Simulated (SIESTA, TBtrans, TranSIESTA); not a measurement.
# Transport through 7 atomic layers of ZnS(001), S-terminated, between Pd(100) leads (relaxed at zero bias, lead layers held), part 3 of 3

A study of how the conductance of 7 atomic layers of ZnS(001), S-terminated, between Pd(100) leads (relaxed at zero bias, lead layers held) changes with the level of theory. The current runs along the third cell vector; the first and last atoms are layers of the leads.

SIESTA 5.4.2, TranSIESTA 5.4.2 and TBtrans 5.4.2; PBE, numerical atomic orbitals (DZP), PseudoDojo norm-conserving files converted to PSML; other levels are named step by step (the session's first sound run).

So far, conductance (G₀): step 6 (transmission at zero bias) 0.0678. Also open channels of the lead: step 6 3.16.

In doubt: a PseudoDojo file used here is known to give poor structures and forces (steps 7, 8, 11, 12), which bears on pressures, cells, forces and phonons.

### 7. The junction at zero bias, case basis SZP, periodic cell

This step: PBE, numerical atomic orbitals (SZP), PseudoDojo norm-conserving files converted to PSML; periodic run of the junction (SIESTA 5.4.2).

Changed here: basis SZP, periodic cell. A smaller basis is cheaper as a rule and a larger one more complete; the conductance shows what that is worth. The electrode was run again at this level first.

The input, DEV.fdf:

```
SystemLabel DEV
NumberOfAtoms 33
NumberOfSpecies 3
%block ChemicalSpeciesLabel
  1 46 Pd
  2 16 S
  3 30 Zn
%endblock ChemicalSpeciesLabel
LatticeConstant 1.0 Ang
%block LatticeVectors
  3.940000 0.000000 0.000000
  0.000000 3.940000 0.000000
  0.000000 0.000000 34.793227
%endblock LatticeVectors
AtomicCoordinatesFormat Ang
%block AtomicCoordinatesAndAtomicSpecies
  0.000000 0.000000 0.985000 1
  1.970000 1.970000 0.985000 1
  1.970000 0.000000 2.955000 1
  0.000000 1.970000 2.955000 1
  0.000000 0.000000 4.925000 1
  1.970000 1.970000 4.925000 1
  1.970000 0.000000 6.895000 1
  0.000000 1.970000 6.895000 1
  0.000000 0.000000 8.897796 1
  1.970000 1.970000 8.836111 1
  1.970000 0.000000 10.799872 1
  0.000000 1.970000 10.954441 1
  0.000000 -0.000000 12.381833 2
  1.970000 0.000000 13.756028 3
  1.970000 1.970000 15.080767 2
  0.000000 1.970000 16.410933 3
  -0.000000 -0.000000 17.741808 2
  1.970000 -0.000000 19.065618 3
  1.970000 1.970000 20.442337 2
  1.970000 0.000000 22.023589 1
  -0.000000 1.970000 21.869547 1
  -0.000000 -0.000000 23.990026 1
  1.970000 1.970000 23.927693 1
  1.970000 -0.000000 25.924691 1
  0.000000 1.970000 25.931443 1
  0.000000 0.000000 27.898227 1
  1.970000 1.970000 27.898227 1
  1.970000 0.000000 29.868227 1
  0.000000 1.970000 29.868227 1
  0.000000 0.000000 31.838227 1
  1.970000 1.970000 31.838227 1
  1.970000 0.000000 33.808227 1
  0.000000 1.970000 33.808227 1
%endblock AtomicCoordinatesAndAtomicSpecies
XC.Functional GGA
XC.Authors PBE
PAO.BasisSize SZP
PAO.EnergyShift 0.01 Ry
PAO.SplitNorm 0.15
Mesh.Cutoff 300 Ry
ElectronicTemperature 300 K
Spin non-polarized
MaxSCFIterations 200
SCF.MustConverge true
SCF.DM.Tolerance 0.0001
SCF.H.Tolerance 0.001 eV
SCF.Mixer.Method Pulay
SCF.Mixer.Weight 0.05
SCF.Mixer.History 10
WriteMullikenPop 1
%block kgrid.MonkhorstPack
  8 0 0 0.0
  0 8 0 0.0
  0 0 2 0.0
%endblock kgrid.MonkhorstPack
%block TS.Elecs
  Left
  Right
%endblock TS.Elecs
%block TS.Elec.Left
  HS ELEC.TSHS
  DM-init bulk
  chemical-potential Left
  semi-inf-direction -A3
  electrode-position 1
  bulk true
  Eta 0.0001 eV
  Out-of-core true
  tbt.Out-of-core false
%endblock TS.Elec.Left
%block TS.Elec.Right
  HS ELEC.TSHS
  DM-init bulk
  chemical-potential Right
  semi-inf-direction +A3
  electrode-position end -1
  bulk true
  Eta 0.0001 eV
  Out-of-core true
  tbt.Out-of-core false
%endblock TS.Elec.Right
%block TS.ChemPots
  Left
  Right
%endblock TS.ChemPots
%block TS.ChemPot.Left
  mu V/2
  contour.eq
    begin
      C-Left
      T-Left
    end
%endblock TS.ChemPot.Left
%block TS.Contour.C-Left
  part circle
  from -150.0 eV + V/2 to -10 kT + V/2
  points 40
  method g-legendre
%endblock TS.Contour.C-Left
%block TS.Contour.T-Left
  part tail
  from prev to inf
  points 10
  method g-fermi
%endblock TS.Contour.T-Left
%block TS.ChemPot.Right
  mu -V/2
  contour.eq
    begin
      C-Right
      T-Right
    end
%endblock TS.ChemPot.Right
%block TS.Contour.C-Right
  part circle
  from -150.0 eV - V/2 to -10 kT - V/2
  points 40
  method g-legendre
%endblock TS.Contour.C-Right
%block TS.Contour.T-Right
  part tail
  from prev to inf
  points 10
  method g-fermi
%endblock TS.Contour.T-Right
TS.Elecs.Neglect.Principal true
TS.Contours.Eq.Pole 2.5 eV
%block TS.Contours.nEq
  neq
%endblock TS.Contours.nEq
%block TS.Contour.nEq.neq
  part line
  from -|V|/2 - 5 kT to |V|/2 + 5 kT
  delta 0.02 eV
  method mid-rule
%endblock TS.Contour.nEq.neq
Diag.ParallelOverK true
SaveElectrostaticPotential true
DM.UseSaveDM true
SolutionMethod diagon
TS.HS.Save true
```

Launch:

```bash
$ OMP_NUM_THREADS=1 mpirun -n 4 siesta DEV.fdf > szp.scf0.out
```

Log:

```text
[...]
initatomlists: Number of atoms, orbitals, and projectors:     33   413   594
siesta: k-grid: Number of k-points = 77
Attempting to read DM from file... Failed...
InitMesh: MESH = 48 x 48 x 384 = 884736
[...]
iscf     Eharris(eV)        E_KS(eV)     FreeEng(eV)     dDmax    Ef(eV) dHmax(eV)
[...]
scf:   44  -114083.524347  -114083.524347  -114083.667319  0.000013 -4.876180  0.001034
   scf:   45  -114083.524342  -114083.524345  -114083.667319  0.000011 -4.876215  0.001355
   scf:   46  -114083.524342  -114083.524343  -114083.667319  0.000006 -4.876238  0.001031
   scf:   47  -114083.524341  -114083.524342  -114083.667319  0.000005 -4.876249  0.000546
[...]
SCF Convergence by DM+H criterion
max |DM_out - DM_in|         :     0.0000048304
max |H_out - H_in|      (eV) :     0.0005464782
SCF cycle converged after 47 iterations
siesta:         Total = -114083.524342
siesta:         Fermi =      -4.876249
Job completed
```

It took 6.4 min on 4 MPI ranks of Arm Neoverse V1, shared host; peak memory 1.3 GiB.

Counted from each run's Fermi level, the end layer's on-site energies lie 0.011 eV from those of the bulk electrode, a small step on average. The largest force on an atom between the electrode layers is 0.37 eV/Å.

### 8. T(E) at 0 V

This step: PBE, numerical atomic orbitals (SZP), PseudoDojo norm-conserving files converted to PSML; Hamiltonian of the periodic cell between leads' self-energies (TBtrans 5.4.2).

The input, TBT.fdf:

```
TS.Voltage 0 eV
TBT.HS DEV.TSHS
%block TBT.k
  14 0 0 0.0
  0 14 0 0.0
  0 0 1 0.0
%endblock TBT.k
%block TBT.Contour.line
  from -0.62 eV to 0.62 eV
  delta 0.04 eV
  method mid-rule
%endblock TBT.Contour.line
TBT.T.Bulk true
TBT.DOS.Gf true
TBT.T.Eig 0
TBT.Elecs.Eta 0.0001 eV
%include DEV.fdf
```

Launch:

```bash
$ OMP_NUM_THREADS=1 mpirun -n 4 tbtrans TBT.fdf > szp.tbt0.out
```

Log:

```text
[set-up: chosen lines alone; mixer, timer, moment and ruler lines and repeats of a warning are left out throughout]
                           *  WELCOME TO TBtrans  *
reinit: Reading from file TBT.fdf
reinit: System Label: DEV
tbt: Number of transport k-points = 100
tbt: Electronic temperature (reference)             =  300.0000 K
tbt: No applied bias
tbt:           >> Electrodes <<
tbt: >> Left
tbt:   Chemical shift                               =    0.000000 eV
tbt:   Electronic temperature                       =  300.000000 K
[...]
tbt:   Electronic temperature                       =  300.000000 K
tbt:   Electrode self-energy imaginary Eta          =  0.1000E-03 eV
ts:              >> TBtrans contour <<
 Left principal cell is perfect!
 Right principal cell is perfect!
Region (17): [A]-device
  [ 9 -- 25 ]
  [ 1 -- 8 ]
  [ 9 -- 14 ]
  [ 26 -- 33 ]
  [ 19 -- 25 ]
Region (4): [TRI] device region
tbt: [memory] sum of electrode and sparse: 7.931 MB
tbt: Estimated file size of DEV.TBT.nc: 4.928 MB
[...]
Currents (ensure entire Fermi function window):
Left -> Right, V [V] / I [A]:  0.00000     V /  0.00000     A
Left -> Right, V [V] / P [W]:  0.00000     V /  0.00000     W
```

Run time: 1.7 min. Hardware: 4 MPI ranks; peak memory 0.21 GiB.

One spin. Transmission against energy, zero at the Fermi level:

```csv
energy (eV),transmission
-0.600,0.00834
-0.520,0.0109
-0.400,0.00987
-0.320,0.0107
-0.240,0.0129
-0.120,0.0294
-0.040,0.0479
0.000,0.0359
0.040,0.0318
0.120,0.0286
0.240,0.0181
0.320,0.0285
0.400,0.00812
0.520,0.00387
0.600,0.00283
```

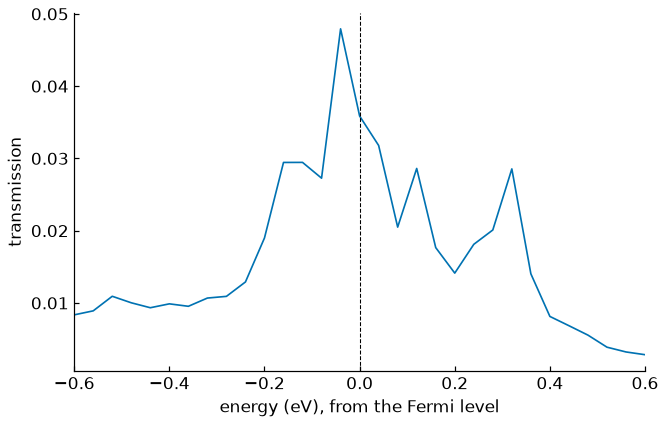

Transmission against energy.

The conductance is 0.0352 G0, 0.52 times that of the case periodic cell. Per area that is a resistance of 0.0569 Ω µm².

### 9. The junction at zero bias, case functional LDA, periodic cell

This step: LDA, numerical atomic orbitals (DZP), PseudoDojo norm-conserving files converted to PSML; periodic run of the junction (SIESTA 5.4.2).

Changed here: functional LDA, periodic cell. The functional moves the levels of the channel against the Fermi level. The electrode was run again at this level first.

DEV.fdf: that of step 7 with these lines changed.

```diff
@@ -50,5 +50,5 @@
 %endblock AtomicCoordinatesAndAtomicSpecies
-XC.Functional GGA
-XC.Authors PBE
-PAO.BasisSize SZP
+XC.Functional LDA
+XC.Authors PW92
+PAO.BasisSize DZP
 PAO.EnergyShift 0.01 Ry
```

Launch:

```bash
$ OMP_NUM_THREADS=1 mpirun -n 4 siesta DEV.fdf > lda.scf0.out
```

Log:

```text
[...]
initatomlists: Number of atoms, orbitals, and projectors:     33   603   594
siesta: k-grid: Number of k-points = 77
Attempting to read DM from file... Failed...
InitMesh: MESH = 48 x 48 x 384 = 884736
[...]
iscf     Eharris(eV)        E_KS(eV)     FreeEng(eV)     dDmax    Ef(eV) dHmax(eV)
[...]
scf:   38  -113712.107720  -113712.107724  -113712.244722  0.000051 -4.843207  0.001513
   scf:   39  -113712.107720  -113712.107722  -113712.244722  0.000045 -4.843238  0.001228
   scf:   40  -113712.107722  -113712.107722  -113712.244722  0.000027 -4.843277  0.001068
   scf:   41  -113712.107724  -113712.107723  -113712.244722  0.000022 -4.843306  0.000960
[...]
SCF Convergence by DM+H criterion
max |DM_out - DM_in|         :     0.0000215729
max |H_out - H_in|      (eV) :     0.0009601806
SCF cycle converged after 41 iterations
siesta:         Total = -113712.107723
siesta:         Fermi =      -4.843306
Job completed
```

Wall time 16 min (4 MPI ranks); peak memory 1.5 GiB.

Counted from each run's Fermi level, the end layer's on-site energies lie 0.0060 eV from those of the bulk electrode, a small step on average. The largest force on an atom between the electrode layers is 0.43 eV/Å.

### 10. T(E) at 0 V (run 2)

This step: LDA, numerical atomic orbitals (DZP), PseudoDojo norm-conserving files converted to PSML; Hamiltonian of the periodic cell between leads' self-energies (TBtrans 5.4.2).

TBT.fdf is that of step 8.

Launch:

```bash
$ OMP_NUM_THREADS=1 mpirun -n 4 tbtrans TBT.fdf > lda.tbt0.out
```

Log:

```text
[set-up: chosen lines alone; mixer, timer, moment and ruler lines and repeats of a warning are left out throughout]
                           *  WELCOME TO TBtrans  *
reinit: Reading from file TBT.fdf
reinit: System Label: DEV
tbt: Number of transport k-points = 100
tbt: Electronic temperature (reference)             =  300.0000 K
tbt: No applied bias
tbt:           >> Electrodes <<
tbt: >> Left
tbt:   Chemical shift                               =    0.000000 eV
tbt:   Electronic temperature                       =  300.000000 K
[...]
tbt:   Electronic temperature                       =  300.000000 K
tbt:   Electrode self-energy imaginary Eta          =  0.1000E-03 eV
ts:              >> TBtrans contour <<
 Left principal cell is perfect!
 Right principal cell is perfect!
Region (17): [A]-device
  [ 9 -- 25 ]
  [ 1 -- 8 ]
  [ 9 -- 14 ]
  [ 26 -- 33 ]
  [ 19 -- 25 ]
Region (4): [TRI] device region
tbt: [memory] sum of electrode and sparse: 12.588 MB
tbt: Estimated file size of DEV.TBT.nc: 7.176 MB
[...]
Currents (ensure entire Fermi function window):
Left -> Right, V [V] / I [A]:  0.00000     V /  0.00000     A
Left -> Right, V [V] / P [W]:  0.00000     V /  0.00000     W
```

Run time: 5.1 min. Hardware: 4 MPI ranks; peak memory 0.23 GiB.

One spin. Transmission against energy, zero at the Fermi level:

```csv
energy (eV),transmission
-0.600,0.0219
-0.480,0.0234
-0.320,0.0313
-0.200,0.0511
-0.080,0.0712
0.000,0.0900
0.080,0.0563
0.160,0.0547
0.200,0.0476
0.280,0.0534
0.320,0.0297
0.400,0.0418
0.480,0.0234
0.600,0.0184
```

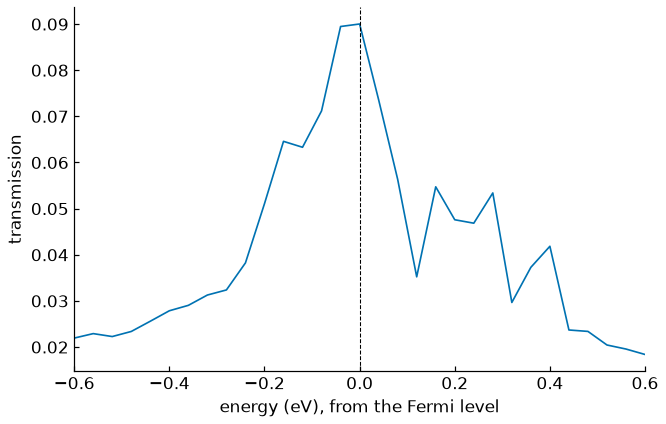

Transmission, plotted against energy.

The conductance is 0.0803 G0, 18 % over that of the case periodic cell. That is a thermal mean; T at the Fermi level itself gives 0.0900 G0, and T(E) is not smooth near it. The layers next to the electrodes carry up to 13 times the density of states of their neighbours, as a mean over the energy window, which a clean join to the bulk electrodes would not give, so these densities of states aren't the junction's own. In two junctions of this kind that were run again with their own Hamiltonian in the electrode layers, the excess vanished and the conductance moved by 4 and 5 % (one of them with a smaller broadening too); single k-points can move more. Per area that is a resistance of 0.0249 Ω µm².

### 11. Self-consistent junction, 0 V

This step: PBE, numerical atomic orbitals (DZP), PseudoDojo norm-conserving files converted to PSML; periodic run of the junction (SIESTA 5.4.2).

 The transverse mesh named in this case acts in the transmission step alone.

DEV.fdf: that of step 9 with these lines changed.

```diff
@@ -50,4 +50,4 @@
 %endblock AtomicCoordinatesAndAtomicSpecies
-XC.Functional LDA
-XC.Authors PW92
+XC.Functional GGA
+XC.Authors PBE
 PAO.BasisSize DZP
```

Launch:

```bash
$ OMP_NUM_THREADS=1 mpirun -n 4 siesta DEV.fdf > dense.scf0.out
```

Log:

```text
[...]
initatomlists: Number of atoms, orbitals, and projectors:     33   603   594
siesta: k-grid: Number of k-points = 77
Attempting to read DM from file... Failed...
InitMesh: MESH = 48 x 48 x 384 = 884736
[...]
iscf     Eharris(eV)        E_KS(eV)     FreeEng(eV)     dDmax    Ef(eV) dHmax(eV)
[...]
scf:   41  -114094.346398  -114094.346396  -114094.480771  0.000011 -4.628134  0.001964
   scf:   42  -114094.346407  -114094.346402  -114094.480771  0.000023 -4.628112  0.001217
   scf:   43  -114094.346402  -114094.346402  -114094.480771  0.000031 -4.628163  0.001101
   scf:   44  -114094.346410  -114094.346406  -114094.480771  0.000025 -4.628153  0.000406
[...]
SCF Convergence by DM+H criterion
max |DM_out - DM_in|         :     0.0000249583
max |H_out - H_in|      (eV) :     0.0004064779
SCF cycle converged after 44 iterations
siesta:         Total = -114094.346406
siesta:         Fermi =      -4.628153
Job completed
```

Wall time 17 min (4 MPI ranks); peak memory 1.5 GiB.

Counted from each run's Fermi level, the end layer's on-site energies lie 0.0061 eV from those of the bulk electrode, a small step on average.

### 12. T(E) at 0 V (run 3)

This step: PBE, numerical atomic orbitals (DZP), PseudoDojo norm-conserving files converted to PSML; Hamiltonian of the periodic cell between leads' self-energies (TBtrans 5.4.2).

TBT.fdf: that of step 10 with these lines changed.

```diff
@@ -3,4 +3,4 @@
 %block TBT.k
-  14 0 0 0.0
-  0 14 0 0.0
+  28 0 0 0.0
+  0 28 0 0.0
   0 0 1 0.0
```

Launch:

```bash
$ OMP_NUM_THREADS=1 mpirun -n 4 tbtrans TBT.fdf > dense.tbt0.out
```

Log:

```text
[set-up: chosen lines alone; mixer, timer, moment and ruler lines and repeats of a warning are left out throughout]
                           *  WELCOME TO TBtrans  *
reinit: Reading from file TBT.fdf
reinit: System Label: DEV
tbt: Number of transport k-points = 394
tbt: Electronic temperature (reference)             =  300.0000 K
tbt: No applied bias
tbt:           >> Electrodes <<
tbt: >> Left
tbt:   Chemical shift                               =    0.000000 eV
tbt:   Electronic temperature                       =  300.000000 K
[...]
tbt:   Electronic temperature                       =  300.000000 K
tbt:   Electrode self-energy imaginary Eta          =  0.1000E-03 eV
ts:              >> TBtrans contour <<
 Left principal cell is perfect!
 Right principal cell is perfect!
Region (17): [A]-device
  [ 9 -- 25 ]
  [ 1 -- 8 ]
  [ 9 -- 14 ]
  [ 26 -- 33 ]
  [ 19 -- 25 ]
Region (4): [TRI] device region
tbt: [memory] sum of electrode and sparse: 13.142 MB
tbt: Estimated file size of DEV.TBT.nc: 28.254 MB
[...]
Currents (ensure entire Fermi function window):
Left -> Right, V [V] / I [A]:  0.00000     V /  0.00000     A
Left -> Right, V [V] / P [W]:  0.00000     V /  0.00000     W
```

Run time: 19 min. Hardware: 4 MPI ranks; peak memory 0.24 GiB.

One spin. Transmission against energy, zero at the Fermi level:

```csv
energy (eV),transmission
-0.600,0.0169
-0.480,0.0186
-0.320,0.0241
-0.200,0.0389
-0.080,0.0661
0.000,0.0651
0.080,0.0480
0.200,0.0353
0.320,0.0313
0.360,0.0364
0.480,0.0175
0.600,0.0139
```

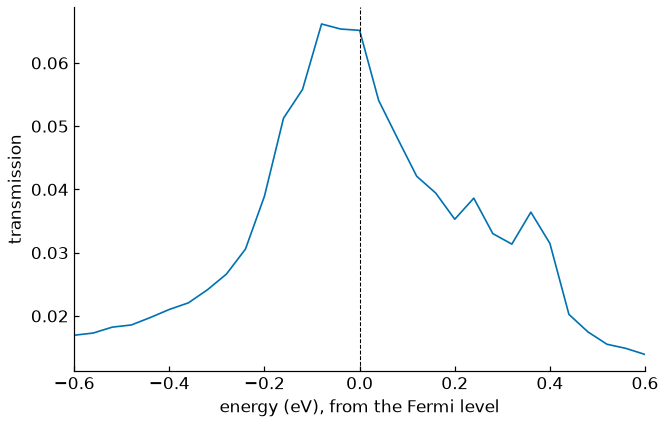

Transmission against energy.

The conductance is 0.0606 G0, 11 % under that of the case periodic cell. The layers next to the electrodes carry up to 3.1 times the density of states of their neighbours, as a mean over the energy window, which a clean join to the bulk electrodes would not give, so these densities of states aren't the junction's own. In two junctions of this kind that were run again with their own Hamiltonian in the electrode layers, the excess vanished and the conductance moved by 4 and 5 % (one of them with a smaller broadening too); single k-points can move more. Per area that is a resistance of 0.0330 Ω µm².

### 13. The ladder of levels

This step: transmission of one junction over levels of basis, functional and code, with cost (SIESTA post-processed).

The levels are set side by side. They share one geometry, unless a row names other leads, so they differ by the settings that each row names.

Times from shared hosts; unsound rungs are left out. Ladder, by row:

```csv
level,program,"T at E_F, sum over listed spins",conductance (G0),r.m.s. of T(E) from the first row,"core-minutes, all zero-bias steps"
periodic cell,TBtrans,0.07375,0.06785,0,78.88
"basis SZP, periodic cell",TBtrans,0.03586,0.03523,0.0205,33.54
"functional LDA, periodic cell",TBtrans,0.09002,0.08032,0.007712,86.59
"periodic cell, transverse k mesh 28×28",TBtrans,0.06514,0.06063,0.005947,146.5
```

1e-10 stands for smaller values and for energies where a level's lead has no channel. Table of transmission by energy, zero at the Fermi level:

```csv
energy (eV),periodic cell,"basis SZP, periodic cell","functional LDA, periodic cell","periodic cell, transverse k mesh …"
-0.600,0.0174,0.00834,0.0219,0.0169
-0.440,0.0199,0.00933,0.0256,0.0197
-0.280,0.0241,0.0109,0.0324,0.0266
-0.160,0.0555,0.0294,0.0646,0.0512
-0.040,0.0783,0.0479,0.0895,0.0654
0.000,0.0737,0.0359,0.0900,0.0651
0.160,0.0465,0.0176,0.0547,0.0394
0.280,0.0507,0.0201,0.0534,0.0330
0.360,0.0318,0.0140,0.0373,0.0364
0.440,0.0197,0.00684,0.0237,0.0202
0.600,0.0139,0.00283,0.0184,0.0139
```

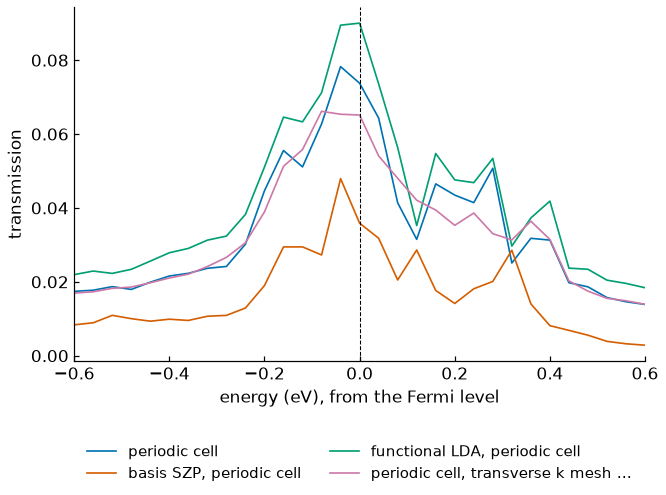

Transmission against energy.

### 14. Outcome

```yaml
conductance_periodic_cell: 0.0678 G₀
conductance_basis_szp_periodic_cell: 0.0352 G₀
conductance_functional_lda_periodic_cell: 0.0803 G₀
conductance_periodic_cell_transverse_k_mesh_28x28: 0.0606 G₀
largest_force_component_left_on_a_free_atom_in_the_relaxation_shown_at_its_settings: 0.0603 eV/Å
```

What this shows: The conductance is 0.0678 G0 by periodic cell and spans 0.0352 (basis SZP, periodic cell) to 0.0803 G0 (functional LDA, periodic cell) over the 4 levels of the ladder counted here; side tests aren't counted. So the choice decides the result. In the case periodic cell the junction passes 2.1 % of what the lead's channels allow. Among rungs that give a conductance the cost spans 34 to 147 core-minutes on shared hosts, where costs within about 30 % count as alike and the number of cycles enters too; no other level comes within 10 % of the conductance by periodic cell. In the case basis SZP, periodic cell T(E) doesn't run one way near the Fermi level; it lies from 0.020 to 0.048 within 0.08 eV. T(E) is not on one transverse mesh throughout (14×14 and 28×28), so differences between cases hold the meshes' errors too. The join to the bulk electrodes is poor in 3 of the transmission runs shown, as the density of states beside them shows, so differences of a few per cent between cases aren't significant. The barrier is strained to the lead's lattice, with one termination and registry; semilocal functionals give it too small a gap. Of the session's 16 records, 4 are not shown: repeated electrode runs and relaxations, cycles of the same form as earlier ones, some side tests of settings, or summaries that rest on unsound runs.

[Logs are printed without paths, hosts, clocks, repeated set-up lines and the standing remarks that a program may print on its own settings, such as how far it seeks lower states.]

[Hosts, paths, dates, database ids (printed as entryN), source tags and the programs' standing remarks are cut or masked in the printed files.]

[The hand estimate by Mott's formula is printed only where it lies within 25 % of the full integral.]
